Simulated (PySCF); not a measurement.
Energy and gradient calculation, with input and output: C4H9Cl

C4H9Cl (1-chloro-2-methylpropane), SMILES CC(C)CCl, computed with HF/3-21G, RHF (PySCF 2.14.0).

The geometry comes from this level: PBE0-D4/def2-TZVP. Figures and captions count atoms from 1; the log counts them from 0 in places.

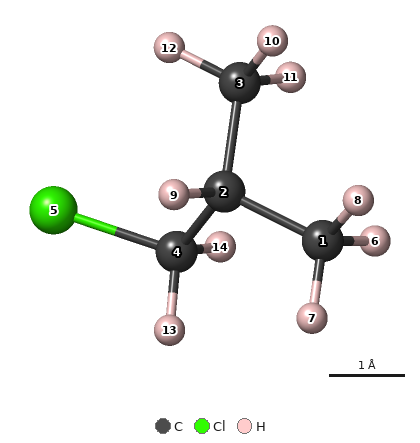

Fig. 1: The structure as given in the input (ball-and-stick view, seen at a tilt; atoms are numbered from 1 in the order of the input). Bond lengths as drawn: C–C 1.52 Å, C–Cl 1.79 Å and C–H 1.09 to 1.10 Å.

### Summary

```json
{"quantity": "outcome", "value": "converged"}
{"quantity": "total energy", "value": "−613.149630 hartree"}
{"quantity": "basis functions", "value": "67"}
{"quantity": "largest force", "value": "2.491 eV/Å"}
{"quantity": "HOMO", "value": "−11.59 eV"}
{"quantity": "LUMO", "value": "5.63 eV"}
{"quantity": "dipole moment", "value": "2.69 D"}
{"quantity": "hardware", "value": "1 thread of Intel Xeon (Granite Rapids), 32 GiB of memory available, shared host"}
{"quantity": "wall time", "value": "2.4 s"}
{"quantity": "peak memory", "value": "0.14 GiB"}
```

### The input (calc.py)
```python
import pyscf.grad
from pyscf import gto

mol = gto.Mole()
mol.atom = 'start.xyz'
mol.spin = 0
mol.basis = '3-21g'
mol.charge = 0
mol.verbose = 3
mol.max_memory = 1860
mol.build()

myscf = mol.RHF()
myscf.conv_tol = 1e-10
myscf.kernel()
if not myscf.converged:
    myscf = myscf.newton().run(myscf.mo_coeff, myscf.mo_occ)

energy = myscf.e_tot
print('Final energy', energy)
grad = myscf.Gradients().kernel()
dip = myscf.dip_moment()
pop, q = myscf.mulliken_pop()
```

### File start.xyz
```
14

C     -0.573270    -0.593040     1.230530
C      0.103090     0.315580     0.211180
C      1.371860    -0.317630    -0.334650
C     -0.892750     0.637200    -0.886620
Cl    -0.284190     1.857990    -2.040540
H     -0.871270    -1.541310     0.772490
H     -1.466530    -0.129320     1.656610
H      0.108850    -0.824210     2.051530
H      0.364130     1.259140     0.704150
H      2.081590    -0.517380     0.471210
H      1.147150    -1.270280    -0.825180
H      1.858800     0.331140    -1.064150
H     -1.815620     1.044250    -0.473690
H     -1.131840    -0.252120    -1.472870
```

Command:
```bash
OMP_NUM_THREADS=1 python calc.py
```

### The program's output
```
converged SCF energy = -613.149629682231
Final energy -613.1496296822312
--------------- RHF gradients ---------------
         x                y                z
0 C     0.0068948498     0.0113695266    -0.0100568529
1 C    -0.0032133565    -0.0177974332    -0.0071451313
2 C    -0.0125149644     0.0079505278     0.0070810273
3 C     0.0298416620     0.0333518231    -0.0185285610
4 Cl    -0.0143937681    -0.0288021172     0.0264371968
5 H    -0.0017932219    -0.0052231009    -0.0017794783
6 H    -0.0048320779     0.0018486599     0.0022787862
7 H     0.0032641739    -0.0016281142     0.0041317123
8 H     0.0014004744     0.0063880914     0.0029469427
9 H     0.0038439420    -0.0014847907     0.0038011067
10 H    -0.0006836244    -0.0050098968    -0.0027078360
11 H     0.0026943387     0.0035022314    -0.0044260027
12 H    -0.0079544078     0.0028732520     0.0031372293
13 H    -0.0025540198    -0.0073386590    -0.0051701391
----------------------------------------------
Dipole moment(X, Y, Z, Debye): -0.55804, -1.80180,  1.91408
 ** Mulliken pop  **
pop of  0 C 1s            1.98836
pop of  0 C 2s            0.35239
pop of  0 C 3s            1.10938
pop of  0 C 2px           0.54290
pop of  0 C 2py           0.53741
pop of  0 C 2pz           0.53770
pop of  0 C 3px           0.52416
pop of  0 C 3py           0.48757
pop of  0 C 3pz           0.46850
pop of  1 C 1s            1.99045
pop of  1 C 2s            0.33503
pop of  1 C 3s            1.13211
pop of  1 C 2px           0.53608
pop of  1 C 2py           0.54854
pop of  1 C 2pz           0.52760
pop of  1 C 3px           0.36983
pop of  1 C 3py           0.51065
pop of  1 C 3pz           0.38075
pop of  2 C 1s            1.98834
pop of  2 C 2s            0.35242
pop of  2 C 3s            1.11154
pop of  2 C 2px           0.53554
pop of  2 C 2py           0.54084
pop of  2 C 2pz           0.54617
pop of  2 C 3px           0.41152
pop of  2 C 3py           0.52511
pop of  2 C 3pz           0.54114
pop of  3 C 1s            1.98913
pop of  3 C 2s            0.34816
pop of  3 C 3s            1.18836
pop of  3 C 2px           0.55711
pop of  3 C 2py           0.49223
pop of  3 C 2pz           0.50667
pop of  3 C 3px           0.50734
pop of  3 C 3py           0.52821
pop of  3 C 3pz           0.45075
pop of  4 Cl 1s           1.99866
pop of  4 Cl 2s           1.96039
pop of  4 Cl 3s           1.12274
pop of  4 Cl 4s           0.85473
pop of  4 Cl 2px          1.97064
pop of  4 Cl 2py          1.96723
pop of  4 Cl 2pz          1.96771
pop of  4 Cl 3px          1.06790
pop of  4 Cl 3py          0.96551
pop of  4 Cl 3pz          0.98389
pop of  4 Cl 4px          0.83284
pop of  4 Cl 4py          0.64826
pop of  4 Cl 4pz          0.67861
pop of  5 H 1s            0.46676
pop of  5 H 2s            0.33335
pop of  6 H 1s            0.46849
pop of  6 H 2s            0.32859
pop of  7 H 1s            0.46708
pop of  7 H 2s            0.31989
pop of  8 H 1s            0.46544
pop of  8 H 2s            0.29252
pop of  9 H 1s            0.46811
pop of  9 H 2s            0.32720
pop of  10 H 1s           0.46700
pop of  10 H 2s           0.33912
pop of  11 H 1s           0.46602
pop of  11 H 2s           0.30176
pop of  12 H 1s           0.46860
pop of  12 H 2s           0.26326
pop of  13 H 1s           0.46700
pop of  13 H 2s           0.27070
 ** Mulliken atomic charges  **
charge of    0C =     -0.54838
charge of    1C =     -0.33104
charge of    2C =     -0.55263
charge of    3C =     -0.56795
charge of    4Cl =     -0.01912
charge of    5H =      0.19990
charge of    6H =      0.20291
charge of    7H =      0.21304
charge of    8H =      0.24204
charge of    9H =      0.20469
charge of   10H =      0.19387
charge of   11H =      0.23222
charge of   12H =      0.26814
charge of   13H =      0.26230
```

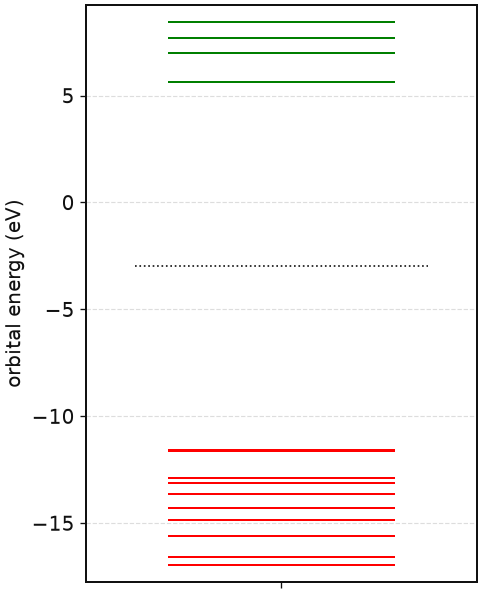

Fig. 2: Orbital energies near the frontier; the dotted line parts filled from empty levels, and levels within 0.02 eV of each other stand side by side. Highest filled −11.59 eV, lowest empty 5.63 eV, 17.22 eV apart.
